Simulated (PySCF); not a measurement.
# C₅H₆F₂: core binding energies at several levels of theory, part 4 of 4

PySCF 2.14.0. Atoms count from 0. Earlier steps stand in the parts before.

**8. X-ray photoelectron lines: SCAN, X2C**

Job settings and geometry (Å):

```
{"job": {"kind": "xps", "basis": "def2-TZVP"}, "charge": 0, "multiplicity": 1}
C      1.427481     1.676656     0.381471
C      0.765542     0.521804     0.455527
C     -0.173661     0.045719    -0.573179
F     -0.329543     0.894846    -1.617914
C     -0.295132    -1.420031    -0.916236
C     -1.407298    -0.732372    -0.202279
F     -2.532175    -0.468248    -0.896027
H      2.113618     1.985483     1.172679
H      1.297854     2.342756    -0.474700
H      0.897375    -0.145671     1.314151
H     -0.476871    -1.612867    -1.976833
H      0.325249    -2.151683    -0.393145
H     -1.602923    -0.945788     0.854504
```

Level: delta-SCF UKS SCAN, def2-TZVP on the ionised atom, pcseg-1 elsewhere, spin-free X2C.

Standard output:

```text
ground state, core basis on atom 0 (C), 145 functions
  cycle   1  E = -393.71323239  |g| = 6.26e-01
  cycle   2  E = -393.61650279  |g| = 9.71e-01
  cycle   3  E = -393.78424227  |g| = 1.69e-01
  cycle   4  E = -393.79060674  |g| = 4.60e-02
  cycle   5  E = -393.79104269  |g| = 2.44e-02
  cycle   6  E = -393.79118950  |g| = 3.46e-03
  cycle   7  E = -393.79119188  |g| = 1.63e-03
  cycle   8  E = -393.79119143  |g| = 3.75e-04
  E(ground) = -393.79558593 Eh
hole in C 1s of atom 0
  cycle   1  E = -382.54378409  |g| = 1.47e+00
  cycle   2  E = -381.38702251  |g| = 1.84e+00
  cycle   3  E = -382.91501528  |g| = 6.02e-01
  cycle   4  E = -383.07556934  |g| = 2.65e-01
  cycle   5  E = -383.10280226  |g| = 1.09e-01
  cycle   6  E = -383.10766396  |g| = 3.72e-02
  cycle   7  E = -383.10835387  |g| = 9.42e-03
  cycle   8  E = -383.10840009  |g| = 5.48e-03
  cycle   9  E = -383.10842732  |g| = 2.38e-03
  cycle  10  E = -383.10843543  |g| = 1.55e-03
  cycle  11  E = -383.10843811  |g| = 8.11e-04
  cycle  12  E = -383.10843835  |g| = 3.72e-04
  E(ion) = -383.11247517 Eh   <S^2> = 0.7847   hole on atom = 1.000   binding energy = 290.702 eV
ground state, core basis on atom 1 (C), 145 functions
  cycle   1  E = -393.79161623  |g| = 3.04e-02
  cycle   2  E = -393.79080362  |g| = 6.26e-02
  cycle   3  E = -393.79185652  |g| = 6.01e-03
  cycle   4  E = -393.79186493  |g| = 3.03e-03
  cycle   5  E = -393.79186577  |g| = 9.55e-04
  cycle   6  E = -393.79186647  |g| = 2.89e-04
  E(ground) = -393.79655067 Eh
hole in C 1s of atom 1
  cycle   1  E = -382.52608564  |g| = 1.47e+00
  cycle   2  E = -381.58104770  |g| = 1.86e+00
  cycle   3  E = -382.96209846  |g| = 5.30e-01
  cycle   4  E = -383.05494800  |g| = 2.86e-01
  cycle   5  E = -383.07951299  |g| = 8.51e-02
  cycle   6  E = -383.08225676  |g| = 2.70e-02
  cycle   7  E = -383.08267157  |g| = 8.37e-03
  cycle   8  E = -383.08277184  |g| = 7.35e-03
  cycle   9  E = -383.08288129  |g| = 5.71e-03
  cycle  10  E = -383.08294311  |g| = 3.34e-03
  cycle  11  E = -383.08296946  |g| = 2.38e-03
  cycle  12  E = -383.08297723  |g| = 1.12e-03
  cycle  13  E = -383.08297811  |g| = 6.69e-04
  cycle  14  E = -383.08297878  |g| = 1.05e-04
  E(ion) = -383.08675171 Eh   <S^2> = 0.8185   hole on atom = 1.000   binding energy = 291.428 eV
ground state, core basis on atom 2 (C), 145 functions
  cycle   1  E = -393.79731984  |g| = 2.97e-02
  cycle   2  E = -393.79676930  |g| = 5.53e-02
  cycle   3  E = -393.79751458  |g| = 7.76e-03
  cycle   4  E = -393.79752951  |g| = 2.44e-03
  cycle   5  E = -393.79753078  |g| = 6.41e-04
  cycle   6  E = -393.79753081  |g| = 2.74e-04
  E(ground) = -393.80154123 Eh
hole in C 1s of atom 2
  cycle   1  E = -382.45280834  |g| = 1.49e+00
  cycle   2  E = -380.59199327  |g| = 2.32e+00
  cycle   3  E = -382.83795030  |g| = 6.02e-01
  cycle   4  E = -382.95424405  |g| = 3.45e-01
  cycle   5  E = -382.99829569  |g| = 1.11e-01
  cycle   6  E = -383.00260734  |g| = 5.61e-02
  cycle   7  E = -383.00413256  |g| = 1.61e-02
  cycle   8  E = -383.00423962  |g| = 6.82e-03
  cycle   9  E = -383.00427189  |g| = 2.81e-03
  cycle  10  E = -383.00427714  |g| = 1.47e-03
  cycle  11  E = -383.00427907  |g| = 5.36e-04
  cycle  12  E = -383.00427921  |g| = 2.87e-04
  E(ion) = -383.00840475 Eh   <S^2> = 0.7757   hole on atom = 1.000   binding energy = 293.696 eV
ground state, core basis on atom 3 (F), 145 functions
  cycle   1  E = -393.82993517  |g| = 5.60e-02
  cycle   2  E = -393.82926952  |g| = 8.30e-02
  cycle   3  E = -393.83025401  |g| = 1.15e-02
  cycle   4  E = -393.83026931  |g| = 6.18e-03
  cycle   5  E = -393.83027715  |g| = 1.21e-03
  cycle   6  E = -393.83027925  |g| = 3.10e-04
  E(ground) = -393.83587623 Eh
hole in F 1s of atom 3
  cycle   1  E = -367.47105287  |g| = 2.46e+00
  cycle   2  E = -367.10874547  |g| = 2.03e+00
  cycle   3  E = -368.16803724  |g| = 6.11e-01
  cycle   4  E = -368.28920774  |g| = 3.26e-01
  cycle   5  E = -368.33188903  |g| = 1.11e-01
  cycle   6  E = -368.33665876  |g| = 5.58e-02
  cycle   7  E = -368.33827569  |g| = 6.97e-03
  cycle   8  E = -368.33829646  |g| = 3.82e-03
  cycle   9  E = -368.33830392  |g| = 1.35e-03
  cycle  10  E = -368.33830414  |g| = 5.17e-04
  cycle  11  E = -368.33830363  |g| = 1.93e-04
  E(ion) = -368.34986302 Eh   <S^2> = 0.7564   hole on atom = 1.000   binding energy = 693.510 eV
ground state, core basis on atom 4 (C), 145 functions
  cycle   1  E = -393.79156573  |g| = 7.52e-02
  cycle   2  E = -393.78988288  |g| = 1.27e-01
  cycle   3  E = -393.79240049  |g| = 9.25e-03
  cycle   4  E = -393.79241744  |g| = 4.40e-03
  cycle   5  E = -393.79242242  |g| = 8.69e-04
  cycle   6  E = -393.79242223  |g| = 3.85e-04
  E(ground) = -393.79720340 Eh
hole in C 1s of atom 4
  cycle   1  E = -382.52553927  |g| = 1.48e+00
  cycle   2  E = -381.56448931  |g| = 1.88e+00
  cycle   3  E = -382.94535945  |g| = 5.54e-01
  cycle   4  E = -383.02033684  |g| = 3.76e-01
  cycle   5  E = -383.07497434  |g| = 8.69e-02
  cycle   6  E = -383.07813653  |g| = 4.03e-02
  cycle   7  E = -383.07889621  |g| = 1.11e-02
  cycle   8  E = -383.07895225  |g| = 4.30e-03
  cycle   9  E = -383.07896784  |g| = 1.49e-03
  cycle  10  E = -383.07897137  |g| = 9.89e-04
  cycle  11  E = -383.07897351  |g| = 6.56e-04
  cycle  12  E = -383.07897534  |g| = 4.62e-04
  E(ion) = -383.08253216 Eh   <S^2> = 0.7689   hole on atom = 1.000   binding energy = 291.561 eV
ground state, core basis on atom 5 (C), 145 functions
  cycle   1  E = -393.79597553  |g| = 2.30e-02
  cycle   2  E = -393.79585471  |g| = 3.30e-02
  cycle   3  E = -393.79607916  |g| = 5.37e-03
  cycle   4  E = -393.79608231  |g| = 3.24e-03
  cycle   5  E = -393.79608513  |g| = 7.06e-04
  cycle   6  E = -393.79608635  |g| = 3.20e-04
  E(ground) = -393.80045910 Eh
hole in C 1s of atom 5
  cycle   1  E = -382.45637257  |g| = 1.48e+00
  cycle   2  E = -379.12918801  |g| = 2.59e+00
  cycle   3  E = -381.62047875  |g| = 1.73e+00
  cycle   4  E = -382.92347382  |g| = 4.50e-01
  cycle   5  E = -382.97739273  |g| = 2.92e-01
  cycle   6  E = -383.00495977  |g| = 6.45e-02
  cycle   7  E = -383.00633579  |g| = 3.25e-02
  cycle   8  E = -383.00672120  |g| = 1.23e-02
  cycle   9  E = -383.00680003  |g| = 4.46e-03
  cycle  10  E = -383.00681015  |g| = 2.91e-03
  cycle  11  E = -383.00681606  |g| = 1.44e-03
  cycle  12  E = -383.00681950  |g| = 6.75e-04
  cycle  13  E = -383.00682048  |g| = 4.26e-04
  E(ion) = -383.01051297 Eh   <S^2> = 0.7716   hole on atom = 1.000   binding energy = 293.609 eV
ground state, core basis on atom 6 (F), 145 functions
  cycle   1  E = -393.83012770  |g| = 5.81e-02
  cycle   2  E = -393.82939939  |g| = 8.59e-02
  cycle   3  E = -393.83049713  |g| = 1.04e-02
  cycle   4  E = -393.83050967  |g| = 4.45e-03
  cycle   5  E = -393.83051303  |g| = 9.74e-04
  cycle   6  E = -393.83051483  |g| = 3.37e-04
  E(ground) = -393.83654706 Eh
hole in F 1s of atom 6
  cycle   1  E = -367.47230330  |g| = 2.46e+00
  cycle   2  E = -366.01463291  |g| = 2.33e+00
  cycle   3  E = -366.85451116  |g| = 1.53e+00
  cycle   4  E = -368.26936534  |g| = 4.01e-01
  cycle   5  E = -368.28190439  |g| = 3.18e-01
  cycle   6  E = -368.32991334  |g| = 1.23e-01
  cycle   7  E = -368.33702897  |g| = 2.84e-02
  cycle   8  E = -368.33738588  |g| = 7.14e-03
  cycle   9  E = -368.33740269  |g| = 3.53e-03
  cycle  10  E = -368.33740863  |g| = 1.34e-03
  cycle  11  E = -368.33740919  |g| = 3.95e-04
  E(ion) = -368.34863891 Eh   <S^2> = 0.7564   hole on atom = 1.000   binding energy = 693.561 eV
```

Wall time 36 s (1 thread of Intel Xeon 6975P-C, shared host); peak memory 0.58 GiB.

The holes in one table. −ε is the ground-state orbital energy:

```tsv
hole	stands for	environment	ΔSCF (eV)	−ε (eV)	⟨S²⟩
C1s on C0	C0	terminal =CH2 carbon	290.70	273.7	0.785
C1s on C1	C1	alkene CH	291.43	274.2	0.819
C1s on C2	C2	three-membered-ring carbon bearing a halogen	293.70	276.3	0.776
F1s on F3	F3	fluorine on an sp3 carbon	693.51	666.9	0.756
C1s on C4	C4	three-membered-ring carbon	291.56	274.2	0.769
C1s on C5	C5	three-membered-ring carbon bearing a halogen	293.61	276.2	0.772
F1s on F6	F6	fluorine on an sp3 carbon	693.56	666.9	0.756
```

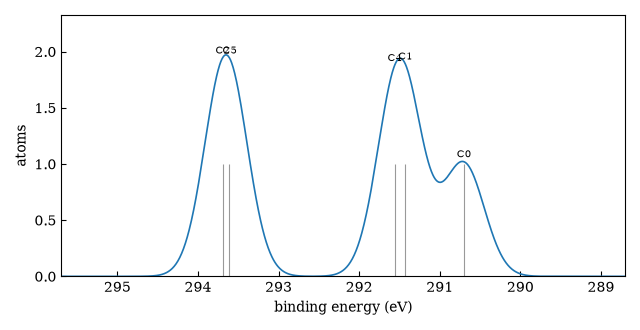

The C1s photoelectron lines, weighted by the number of atoms. Lines are broadened to a width of 0.60 eV (Gaussian).

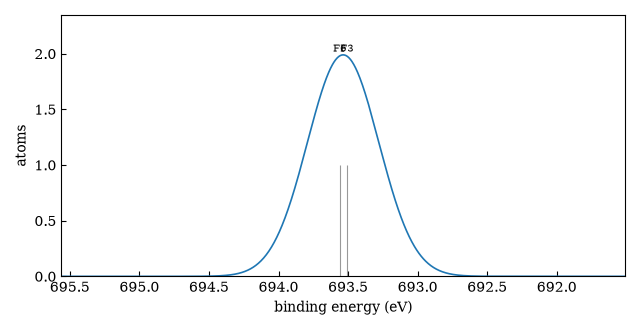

The F1s photoelectron lines, weighted by the number of atoms. Lines are broadened to a width of 0.60 eV (Gaussian).

**9. Core-electron binding energies: SCAN, non-relativistic**

Settings changed since step 8:

```diff
@@ -1,2 +1,2 @@
-{"job": {"kind": "xps", "basis": "def2-TZVP"}, "charge": 0, "multiplicity": 1}
+{"job": {"kind": "xps", "x2c": false}, "charge": 0, "multiplicity": 1}
 C      1.427481     1.676656     0.381471
```

Level: delta-SCF UKS SCAN, pcX-2 on the ionised atom, pcseg-1 elsewhere, non-relativistic.

Standard output:

```text
ground state, core basis on atom 0 (C), 159 functions
  cycle   1  E = -393.47702896  |g| = 6.20e-01
  cycle   2  E = -393.38415651  |g| = 9.53e-01
  cycle   3  E = -393.54609867  |g| = 1.69e-01
  cycle   4  E = -393.55236459  |g| = 4.91e-02
  cycle   5  E = -393.55287351  |g| = 2.52e-02
  cycle   6  E = -393.55302523  |g| = 3.66e-03
  cycle   7  E = -393.55302629  |g| = 1.71e-03
  cycle   8  E = -393.55302848  |g| = 3.97e-04
  E(ground) = -393.55702292 Eh
hole in C 1s of atom 0
  cycle   1  E = -382.30746689  |g| = 1.50e+00
  cycle   2  E = -381.10227078  |g| = 2.01e+00
  cycle   3  E = -382.72953072  |g| = 5.53e-01
  cycle   4  E = -382.83833923  |g| = 3.23e-01
  cycle   5  E = -382.88469486  |g| = 1.01e-01
  cycle   6  E = -382.88850282  |g| = 3.81e-02
  cycle   7  E = -382.88920069  |g| = 1.13e-02
  cycle   8  E = -382.88925450  |g| = 6.56e-03
  cycle   9  E = -382.88928030  |g| = 2.24e-03
  cycle  10  E = -382.88928735  |g| = 1.46e-03
  cycle  11  E = -382.88928948  |g| = 7.08e-04
  cycle  12  E = -382.88928944  |g| = 3.43e-04
  E(ion) = -382.89326494 Eh   <S^2> = 0.7864   hole on atom = 1.000   binding energy = 290.176 eV
ground state, core basis on atom 1 (C), 159 functions
  cycle   1  E = -393.55318409  |g| = 4.59e-02
  cycle   2  E = -393.55255441  |g| = 5.59e-02
  cycle   3  E = -393.55323638  |g| = 2.32e-02
  cycle   4  E = -393.55337289  |g| = 6.99e-03
  cycle   5  E = -393.55338511  |g| = 1.11e-03
  cycle   6  E = -393.55338570  |g| = 3.43e-04
  E(ground) = -393.55768123 Eh
hole in C 1s of atom 1
  cycle   1  E = -382.28952789  |g| = 1.51e+00
  cycle   2  E = -381.29969170  |g| = 2.02e+00
  cycle   3  E = -382.77143993  |g| = 4.73e-01
  cycle   4  E = -382.83020922  |g| = 3.08e-01
  cycle   5  E = -382.85961390  |g| = 8.68e-02
  cycle   6  E = -382.86229973  |g| = 2.72e-02
  cycle   7  E = -382.86270666  |g| = 1.09e-02
  cycle   8  E = -382.86279763  |g| = 1.01e-02
  cycle   9  E = -382.86289595  |g| = 4.26e-03
  cycle  10  E = -382.86296133  |g| = 4.46e-03
  cycle  11  E = -382.86299286  |g| = 2.11e-03
  cycle  12  E = -382.86299880  |g| = 1.10e-03
  cycle  13  E = -382.86300020  |g| = 7.71e-04
  cycle  14  E = -382.86300178  |g| = 1.31e-04
  E(ion) = -382.86672278 Eh   <S^2> = 0.8196   hole on atom = 1.000   binding energy = 290.916 eV
ground state, core basis on atom 2 (C), 159 functions
  cycle   1  E = -393.55905808  |g| = 4.51e-02
  cycle   2  E = -393.55873688  |g| = 4.28e-02
  cycle   3  E = -393.55899130  |g| = 2.85e-02
  cycle   4  E = -393.55919527  |g| = 4.77e-03
  cycle   5  E = -393.55920375  |g| = 8.72e-04
  cycle   6  E = -393.55920178  |g| = 2.23e-04
  E(ground) = -393.56295316 Eh
hole in C 1s of atom 2
  cycle   1  E = -382.21536841  |g| = 1.52e+00
  cycle   2  E = -380.24749559  |g| = 2.50e+00
  cycle   3  E = -382.64288521  |g| = 5.60e-01
  cycle   4  E = -382.73076279  |g| = 3.58e-01
  cycle   5  E = -382.77732732  |g| = 1.10e-01
  cycle   6  E = -382.78108543  |g| = 4.95e-02
  cycle   7  E = -382.78223507  |g| = 1.82e-02
  cycle   8  E = -382.78236837  |g| = 8.06e-03
  cycle   9  E = -382.78240522  |g| = 2.71e-03
  cycle  10  E = -382.78241148  |g| = 1.63e-03
  cycle  11  E = -382.78241174  |g| = 5.31e-04
  cycle  12  E = -382.78241240  |g| = 3.19e-04
  E(ion) = -382.78666886 Eh   <S^2> = 0.7769   hole on atom = 1.000   binding energy = 293.238 eV
ground state, core basis on atom 3 (F), 159 functions
  cycle   1  E = -393.59283493  |g| = 6.34e-02
  cycle   2  E = -393.59246545  |g| = 6.14e-02
  cycle   3  E = -393.59290416  |g| = 2.91e-02
  cycle   4  E = -393.59301217  |g| = 6.81e-03
  cycle   5  E = -393.59302556  |g| = 1.20e-03
  cycle   6  E = -393.59302535  |g| = 3.91e-04
  E(ground) = -393.59891725 Eh
hole in F 1s of atom 3
  cycle   1  E = -367.25917265  |g| = 2.57e+00
  cycle   2  E = -366.86270279  |g| = 2.29e+00
  cycle   3  E = -368.00892096  |g| = 5.65e-01
  cycle   4  E = -368.09139438  |g| = 3.58e-01
  cycle   5  E = -368.14517926  |g| = 1.04e-01
  cycle   6  E = -368.14922637  |g| = 5.52e-02
  cycle   7  E = -368.15081616  |g| = 7.99e-03
  cycle   8  E = -368.15084430  |g| = 4.06e-03
  cycle   9  E = -368.15085204  |g| = 1.40e-03
  cycle  10  E = -368.15085299  |g| = 5.79e-04
  cycle  11  E = -368.15085321  |g| = 2.08e-04
  E(ion) = -368.16253608 Eh   <S^2> = 0.7570   hole on atom = 1.000   binding energy = 692.159 eV
ground state, core basis on atom 4 (C), 159 functions
  cycle   1  E = -393.55272041  |g| = 8.54e-02
  cycle   2  E = -393.55098656  |g| = 1.29e-01
  cycle   3  E = -393.55357108  |g| = 1.41e-02
  cycle   4  E = -393.55357208  |g| = 1.23e-02
  cycle   5  E = -393.55361257  |g| = 1.64e-03
  cycle   6  E = -393.55361265  |g| = 4.35e-04
  E(ground) = -393.55800583 Eh
hole in C 1s of atom 4
  cycle   1  E = -382.28910320  |g| = 1.51e+00
  cycle   2  E = -381.27190223  |g| = 2.04e+00
  cycle   3  E = -382.75249546  |g| = 5.03e-01
  cycle   4  E = -382.79563717  |g| = 3.91e-01
  cycle   5  E = -382.85470102  |g| = 8.90e-02
  cycle   6  E = -382.85778655  |g| = 3.93e-02
  cycle   7  E = -382.85848714  |g| = 1.22e-02
  cycle   8  E = -382.85854677  |g| = 5.91e-03
  cycle   9  E = -382.85856885  |g| = 1.46e-03
  cycle  10  E = -382.85857161  |g| = 1.08e-03
  cycle  11  E = -382.85857398  |g| = 6.54e-04
  cycle  12  E = -382.85857423  |g| = 4.86e-04
  E(ion) = -382.86208346 Eh   <S^2> = 0.7701   hole on atom = 1.000   binding energy = 291.051 eV
ground state, core basis on atom 5 (C), 159 functions
  cycle   1  E = -393.55769566  |g| = 4.20e-02
  cycle   2  E = -393.55764410  |g| = 2.46e-02
  cycle   3  E = -393.55767866  |g| = 2.11e-02
  cycle   4  E = -393.55776799  |g| = 4.69e-03
  cycle   5  E = -393.55777320  |g| = 1.14e-03
  cycle   6  E = -393.55777252  |g| = 3.09e-04
  E(ground) = -393.56183520 Eh
hole in C 1s of atom 5
  cycle   1  E = -382.21938185  |g| = 1.51e+00
  cycle   2  E = -378.79920990  |g| = 2.77e+00
  cycle   3  E = -381.95177422  |g| = 1.36e+00
  cycle   4  E = -382.72024503  |g| = 4.27e-01
  cycle   5  E = -382.76424168  |g| = 2.53e-01
  cycle   6  E = -382.78380950  |g| = 6.42e-02
  cycle   7  E = -382.78540150  |g| = 1.90e-02
  cycle   8  E = -382.78550919  |g| = 1.01e-02
  cycle   9  E = -382.78555654  |g| = 2.98e-03
  cycle  10  E = -382.78556078  |g| = 2.23e-03
  cycle  11  E = -382.78556592  |g| = 1.36e-03
  cycle  12  E = -382.78556759  |g| = 7.16e-04
  cycle  13  E = -382.78556876  |g| = 4.30e-04
  E(ion) = -382.78936414 Eh   <S^2> = 0.7728   hole on atom = 1.000   binding energy = 293.134 eV
ground state, core basis on atom 6 (F), 159 functions
  cycle   1  E = -393.59304001  |g| = 6.41e-02
  cycle   2  E = -393.59265026  |g| = 6.28e-02
  cycle   3  E = -393.59315150  |g| = 2.71e-02
  cycle   4  E = -393.59324763  |g| = 4.25e-03
  cycle   5  E = -393.59325107  |g| = 1.06e-03
  cycle   6  E = -393.59325145  |g| = 4.46e-04
  E(ground) = -393.59953683 Eh
hole in F 1s of atom 6
  cycle   1  E = -367.26031579  |g| = 2.57e+00
  cycle   2  E = -365.76088667  |g| = 2.59e+00
  cycle   3  E = -366.89396507  |g| = 1.43e+00
  cycle   4  E = -368.08226567  |g| = 3.92e-01
  cycle   5  E = -368.09848680  |g| = 3.07e-01
  cycle   6  E = -368.14303854  |g| = 1.19e-01
  cycle   7  E = -368.14982772  |g| = 2.56e-02
  cycle   8  E = -368.15011875  |g| = 6.65e-03
  cycle   9  E = -368.15013364  |g| = 3.17e-03
  cycle  10  E = -368.15013737  |g| = 1.40e-03
  cycle  11  E = -368.15013794  |g| = 3.64e-04
  E(ion) = -368.16129982 Eh   <S^2> = 0.7570   hole on atom = 1.000   binding energy = 692.210 eV
```

Wall time 38 s (1 thread of Intel Xeon 6975P-C, shared host); peak memory 0.63 GiB.

Binding energies by hole, beside the orbital energy of the ground state; the difference holds orbital relaxation and, for a density functional, its self-interaction error:

```tsv
hole	stands for	environment	ΔSCF (eV)	−ε (eV)	⟨S²⟩
C1s on C0	C0	terminal =CH2 carbon	290.18	273.7	0.786
C1s on C1	C1	alkene CH	290.92	274.2	0.820
C1s on C2	C2	three-membered-ring carbon bearing a halogen	293.24	276.4	0.777
F1s on F3	F3	fluorine on an sp3 carbon	692.16	666.3	0.757
C1s on C4	C4	three-membered-ring carbon	291.05	274.2	0.770
C1s on C5	C5	three-membered-ring carbon bearing a halogen	293.13	276.2	0.773
F1s on F6	F6	fluorine on an sp3 carbon	692.21	666.2	0.757
```

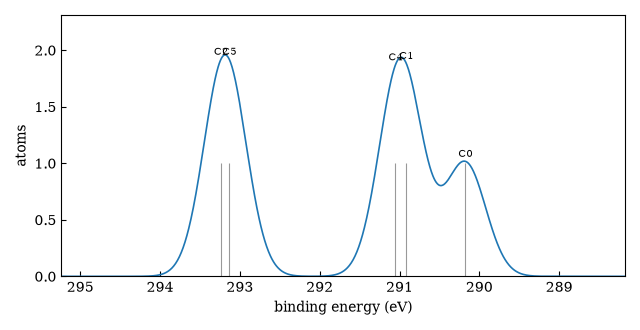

The C1s photoelectron lines, weighted by the number of atoms. Lines are broadened to a width of 0.60 eV (Gaussian).

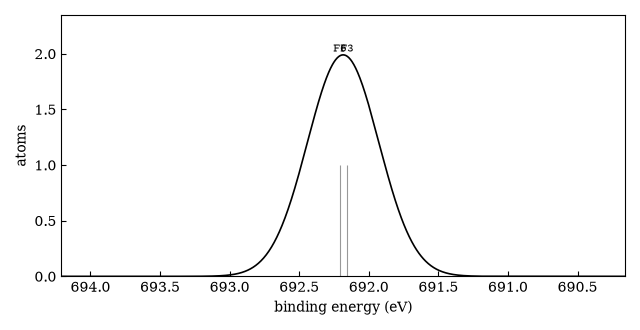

The F1s photoelectron lines, weighted by the number of atoms. Lines are broadened to a width of 0.60 eV (Gaussian).

**10. What came out**

This closing draws on all 4 parts.

```
                                                  quantity                                                     value
                          C1s binding energies, SCAN/pcX-2  C2 293.34, C5 293.23, C4 291.15, C1 291.02, C0 290.28 eV
                          F1s binding energies, SCAN/pcX-2                                   F6 692.85, F3 692.80 eV
                         C1s binding energies, B3LYP/pcX-2  C2 293.41, C5 293.32, C4 291.26, C1 291.15, C0 290.46 eV
                         F1s binding energies, B3LYP/pcX-2                                   F6 692.54, F3 692.47 eV
                          C1s binding energies, PBE0/pcX-2  C2 292.92, C5 292.79, C4 290.73, C1 290.62, C0 289.91 eV
                          F1s binding energies, PBE0/pcX-2                                   F6 691.97, F3 691.90 eV
                           C1s binding energies, PBE/pcX-2  C2 292.42, C5 292.30, C4 290.30, C1 290.15, C0 289.44 eV
                           F1s binding energies, PBE/pcX-2                                   F6 691.71, F3 691.64 eV
                            F1s binding energies, HF/pcX-2                                   F6 691.94, F3 691.90 eV
C1s binding energies, HF/pcX-2 (standing for 2 of 5 atoms)                                   C5 293.24, C4 291.06 eV
                          C1s binding energies, SCAN/pcX-1  C2 293.33, C5 293.23, C4 291.16, C1 291.04, C0 290.31 eV
                          F1s binding energies, SCAN/pcX-1                                   F6 692.97, F3 692.95 eV
                      C1s binding energies, SCAN/def2-TZVP  C2 293.70, C5 293.61, C4 291.56, C1 291.43, C0 290.70 eV
                      F1s binding energies, SCAN/def2-TZVP                                   F6 693.56, F3 693.51 eV
        C1s binding energies, SCAN/pcX-2, non-relativistic  C2 293.24, C5 293.13, C4 291.05, C1 290.92, C0 290.18 eV
        F1s binding energies, SCAN/pcX-2, non-relativistic                                   F6 692.21, F3 692.16 eV
```

What this shows: Single values in the summary come from the first sound run of each kind (SCAN/pcX-2), which need not be the best level. At SCAN/pcX-2: the F1s levels computed lie within 0.05 eV of one another, too close to rank. At PBE0/pcX-2: the F1s levels computed lie within 0.06 eV of one another, too close to rank. At PBE/pcX-2: the F1s levels computed lie within 0.07 eV of one another, too close to rank. At HF/pcX-2: the F1s levels computed lie within 0.04 eV of one another, too close to rank. At HF/pcX-2: The C1s levels kept as sound span 2.17 eV, from C4 (three-membered-ring carbon) up to C5 (three-membered-ring carbon bearing a halogen). Only 2 of the 5 C atoms are covered by sound results. At SCAN/pcX-2, non-relativistic: The C1s levels kept as sound span 3.06 eV, from C0 (terminal =CH2 carbon) up to C2 (three-membered-ring carbon bearing a halogen).
